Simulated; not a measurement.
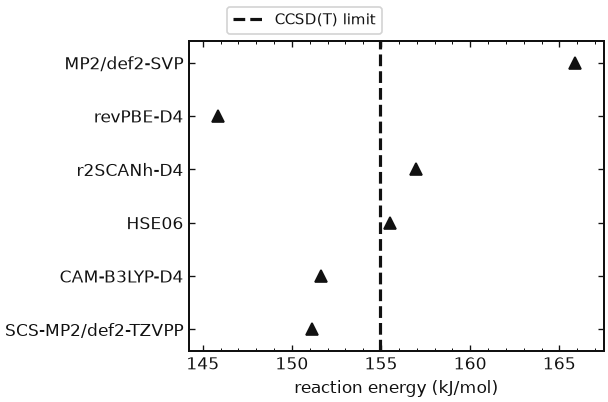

Electronic reaction energy of InHSeClF ([F][In]([Cl])[SeH]) + CH₆Si (C[SiH3]) → CH₆SeSi ([SiH3]C[SeH]) + InHClF ([F][InH][Cl]) (SMILES in brackets) at several levels (functionals in def2-TZVPP unless a basis is named), isolated molecules at PBE0-D4 triple-zeta geometries, minima by their frequencies, no zero-point or thermal terms. The line is frozen-core CCSD(T) at the basis limit (MP2 extrapolated from triple and quadruple zeta, plus CCSD(T) less MP2 in a smaller set). No dispersion term is added to HSE06. The distance of MP2/def2-SVP and SCS-MP2/def2-TZVPP to the limit includes basis error. Core potentials past Kr. The limit lies 5.3 kJ/mol from CCSD(T)/def2-TZVPP, so the line itself is uncertain by a part of that.

### What range do the values span, the line included?

From 145.8 kJ/mol (revPBE-D4) to 165.9 kJ/mol (MP2/def2-SVP).

### Give the values.

| level | kJ/mol | less CCSD(T) limit |
| --- | --- | --- |
| MP2/def2-SVP | 165.9 | 10.9 |
| revPBE-D4 | 145.8 | −9.1 |
| r2SCANh-D4 | 156.9 | 2.0 |
| HSE06 | 155.5 | 0.5 |
| CAM-B3LYP-D4 | 151.6 | −3.3 |
| SCS-MP2/def2-TZVPP | 151.1 | −3.8 |
| CCSD(T) limit | 154.9 | 0.0 |

Caveats: no scalar relativity up to krypton; outer-core shells are correlated without core-valence functions, which makes the correlated values less sure; spin-orbit coupling is left out, and with In it can shift these values.
